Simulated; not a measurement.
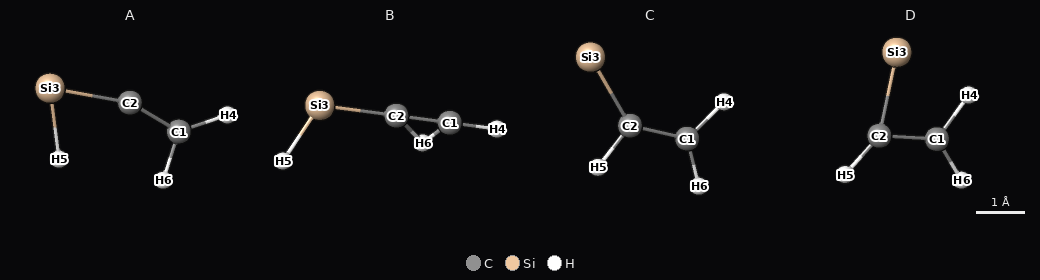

4 geometries from one relaxation of C2H3Si (charge +1), in shuffled order. Style: ball-and-stick. Shown at a tilt.

It is one of the separated reactants of a reaction.

Level of theory: RKS PBE-D4/def2-SVP. (force threshold 0.03 eV/Å; at most 250 steps)

Order the frames from highest to lowest energy.

B, A, C, D. They are steps 0, 7, 15, 27, at +9.017 eV, +1.839 eV, +0.243 eV relative to the last. The largest move after the best rigid fit is that of Si3, 1.65 Å. Largest moves by element: Si 1.65 Å, H 1.31 Å, C 0.93 Å. Near-neighbour distances that change, for instance: Si3–H4 4.026 → 2.004 Å, C2–H5 2.777 → 1.099 Å, Si3–H5 1.470 → 2.805 Å, C2–H6 1.060 → 2.235 Å. New bonds form: C2–H5 (2.78 → 1.10 Å). Bonds break: C2–H6 (1.06 → 2.24 Å), Si3–H5 (1.47 → 2.80 Å). Among the angles between lasting bonds that change: C1–C2–Si3 179.8° → 86.2°, C2–C1–H6 59.9° → 129.8°, C2–C1–H4 180.0° → 120.8°. The energy falls by 9.017 eV in 24 accepted moves (27 points after the start). The largest force component goes from 32 to 0.027 eV/Å. The line search rejected the trial steps at points 10, 22, 25 of the run.

The run behind this (6 atoms in its input) took 22 s of wall time on 2 threads of Arm Neoverse V1. The command was `dft run in.yaml --threads 2 --pin off --events-out ev --progress --plain --max-ram 4352MiB`. The host was shared, and the program was a development build.
